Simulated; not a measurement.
```xyz
9

B     0.0591   -0.0478    0.5403
F     0.1304    0.3522    1.8251
N     0.2218   -1.4126    0.2937
H     0.3850   -2.0781    1.0298
C    -0.1963    1.0298   -0.5676
H     0.1863   -1.8090   -0.6272
H     0.5885    1.7919   -0.5414
H    -1.1375    1.5537   -0.3746
H    -0.2375    0.6198   -1.5782
```

The reactant side of a reaction path; geometry: PBE0-D4/def2-TZVP.

The calculation used an electronic-structure code, RKS PBE0-D4/def2-TZVPP.

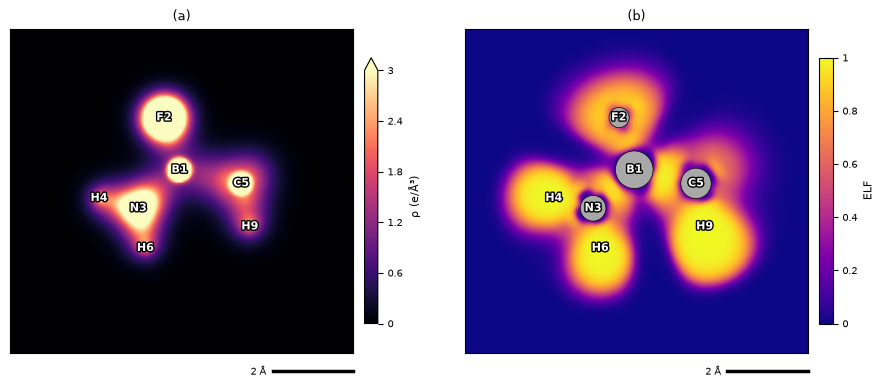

CH$_{5}$BFN. (a) electron density; (b) ELF on the plane of atoms B1, N3 and H4. Grey discs cover the atomic cores in the ELF map.

> What does the map show?

Atoms in the plane: B, F, N, H and C. B–F (1.35 Å): the density is about 2.1 e/Å³ at the midpoint; the ELF peaks at about 0.85 between the atoms: a polar covalent bond. B–N (1.40 Å): ρ is about 2 e/Å³ halfway; the ELF peaks at about 0.95 between the atoms (a short, strongly polar bond). C–B (1.57 Å): ρ at the midpoint is about 1.4 e/Å³; the ELF peaks at about 1 between the atoms, as expected for a shared electron pair. N–H (1.00 Å): ρ at the midpoint is about 3 e/Å³; the ELF climbs to about 1 towards the hydrogen, as it does in any bond to H; an ordinary covalent bond to hydrogen. C–H (1.09 Å): ρ at the midpoint is about 2 e/Å³; the ELF climbs to about 1 towards the hydrogen: an ordinary covalent bond to hydrogen. The ELF also peaks beside F2, away from the bonds: lone-pair regions.

Timing: the PBE0-D4/def2-TZVPP run behind this (9 atoms in its input) needed 2.5 s of wall time on 2 threads of Arm Neoverse V1. Command: `dft run in.yaml --threads 2 --pin off --events-out ev --progress --plain --max-ram 4352MiB`. The host was shared, and the program was a development build.
